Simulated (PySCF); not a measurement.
**C3H10AlBS2: density, localisation and related maps**

The calculation's input:

```
{"job": {"kind": "uv", "xc": "PBE0", "basis": "def2-SVPD", "nstates": 8, "ntriplets": 3}, "charge": 0, "multiplicity": 1}
B      2.485426    -0.570481    -0.588465
C      2.768213    -0.087868     0.856612
S      1.049093    -0.728186     0.804801
Al     0.512454     1.127070    -0.398230
S     -1.220179     1.167878    -1.729131
C     -2.143210    -0.327340    -1.139465
C     -2.737582    -0.114150     0.236749
H      2.138068     0.320580    -1.378677
H      2.852308    -1.590008    -1.023349
H      3.344509    -0.680509     1.555477
H      2.795619     0.970091     1.118141
H      1.174069     2.379484     0.172029
H     -1.462741    -1.180910    -1.144621
H     -2.919425    -0.482519    -1.886987
H     -1.939963     0.039116     0.971092
H     -3.387341     0.758229     0.242304
H     -3.316317    -0.988447     0.530152
```

Run with:

```sh
OMP_NUM_THREADS=1 python probes_run.py task.json out
```

Geometry: GFN2-xTB.

Level of theory: PySCF 2.14.0, PBE0/def2-SVPD, SCF density, gas phase.

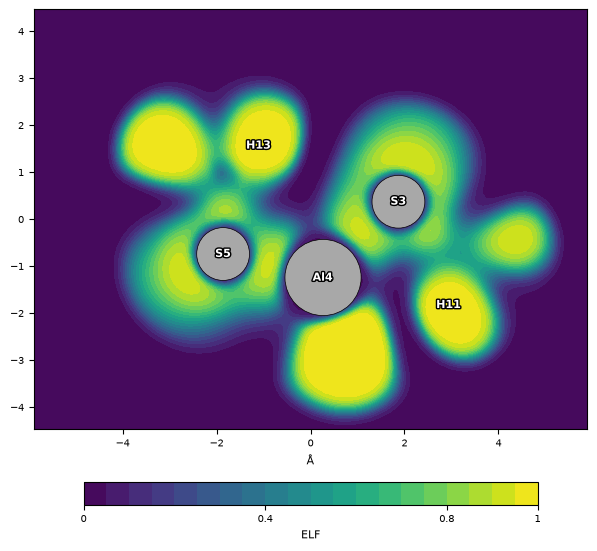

Figure 1. ELF on the plane of atoms S3, Al4 and S5. Grey discs cover the atomic cores.

**What do the fields say about this system?**

The plane passes through S, Al and H nuclei. Al–S (2.19 Å): the ELF peaks at about 0.90 in the valence shell of S, 1.0 Å from its nucleus, and is about 0.90 at the midpoint. Al–S (2.28 Å): the ELF peaks at about 0.90 in the valence shell of S, 1.0 Å from its nucleus, and is about 0.90 at the midpoint. The ELF also peaks beside S5 and S3, away from the bonds: lone-pair regions.

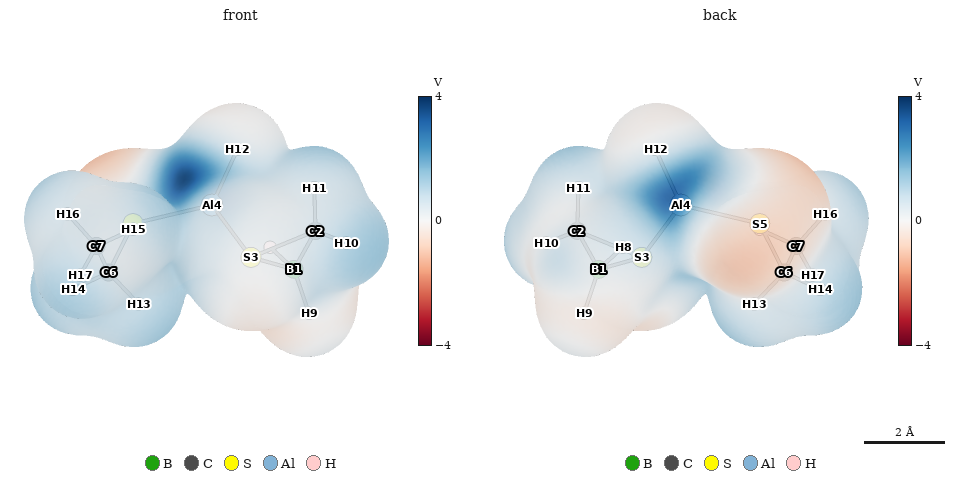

Figure 2. The molecular electrostatic potential painted on the density surface at 0.004 e/bohr³, seen from the front and from behind; the colour scale runs from red (negative) to blue (positive).

**Describe the electrostatic potential map.**

The most negative region (about −1.0 V) lies over S5, the most positive (about +3.2 V) over Al4.

Run time: the TDDFT PBE0/def2-SVPD run behind this (17 atoms in its input) took 70 s of wall time on one thread of Arm Neoverse V2, with a peak memory of 0.91 GiB. The host was shared with other jobs.
